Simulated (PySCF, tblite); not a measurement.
# C5H3N5: geometry, infrared bands and NMR shifts

Wanted: the infrared bands and NMR shifts of C5H3N5 (`Cn1nc(C#N)c(C#N)n1`), by calculation.

The runs use tblite 0.8.0 and PySCF 2.14.0, with density-fitted response routines of our own; the level of theory stands in each step. All values are computed, except where a source is named. Atoms count from 0, in the outputs and in this text.

## 1. The molecule as given

13 atoms, charge 0, multiplicity 1; geometry from: force field or distance geometry start.

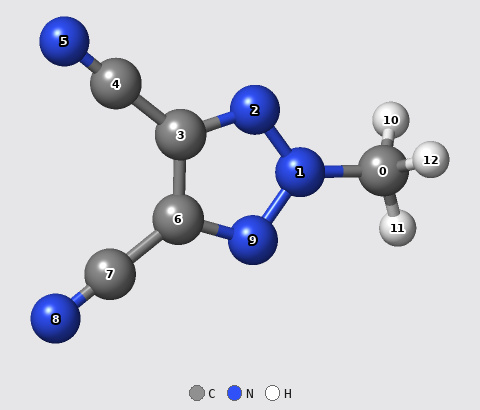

The starting geometry (carbon grey, nitrogen blue, hydrogen white), atoms numbered.

## 2. Relaxing the molecule with GFN2-xTB

Job settings and geometry (Å):

```
{"job": {"kind": "relax", "xc": "GFN2-xTB", "basis": "xTB"}, "charge": 0, "multiplicity": 1}
C     -2.485000    -0.020000     0.064400
N     -1.041200     0.008100     0.007800
N     -0.242400     1.054800     0.035700
C      1.044300     0.698000    -0.033700
C      2.175800     1.571100    -0.021100
N      3.079500     2.291600    -0.018200
C      1.058900    -0.682700    -0.082800
C      2.223000    -1.540300    -0.146800
N      3.151100    -2.232400    -0.189600
N     -0.244300    -1.074000    -0.046400
H     -2.880200     0.649500     0.886700
H     -2.872600    -1.032700     0.378300
H     -2.971400     0.309500    -0.852000
```

Launch:

```
$ OMP_NUM_THREADS=1 python probes_run.py task.json out
```

This one command runs all jobs of the session in turn.

**Question.** This job is followed by: GFN2-xTB harmonic vibrations, gas phase; GIAO PBE0/pcSseg-1 NMR shielding, non-relativistic, gas phase. What will the session give for the following? strongest single infrared mode (GFN2-xTB); zero-point energy (GFN2-xTB); ¹³C shifts against TMS (PBE0/pcSseg-1, means over atoms taken as alike); ¹H shifts against TMS (PBE0/pcSseg-1, means over atoms taken as alike); ¹⁵N shifts against NH3 (PBE0/pcSseg-1, means over atoms taken as alike); surface potential, least and greatest.

**Answer**, as computed:

```
                                                               quantity                    value
                              strongest single infrared mode (GFN2-xTB)    2383 cm⁻¹, 166 km/mol
                                           zero-point energy (GFN2-xTB)            51.4 kcal/mol
¹³C shifts against TMS (PBE0/pcSseg-1, means over atoms taken as alike)   133.6, 114.7, 42.3 ppm
 ¹H shifts against TMS (PBE0/pcSseg-1, means over atoms taken as alike)                 4.38 ppm
¹⁵N shifts against NH3 (PBE0/pcSseg-1, means over atoms taken as alike)  380.1, 339.6, 277.0 ppm
                                  surface potential, least and greatest       -1.52 V and 1.77 V
```

Over 27 steps the energy fell by 0.630 eV; of the close pairs, C6–C7 changed most, 1.447 to 1.404 Å. No mode is imaginary among the 33: a minimum at this level. Unscaled tight-binding wavenumbers are off by several per cent, some by more. Its intensities can rank the bands wrongly. At PBE0/pcSseg-1: Shielding is most anisotropic at N2, N9 (span 528 ppm, paramagnetic term -436 ppm). NICS(1)zz of -31 ppm above the planar ring from N1 marks a diatropic (aromatic) ring current. At PBE0/pcSseg-1, counted by nearest atom on the grid, the HOMO lies on C3, C6 about 18 % each; N1, N8 about 17 % each, the LUMO on C3, C6 about 17 % each; N5, N8 about 14 % each.

Wall-clock times with 13 atoms in the input: PBE0/pcSseg-1 NMR shielding in PySCF, 33 s, on one thread of Arm Neoverse V1. The hosts were shared with other jobs, which can slow a run.
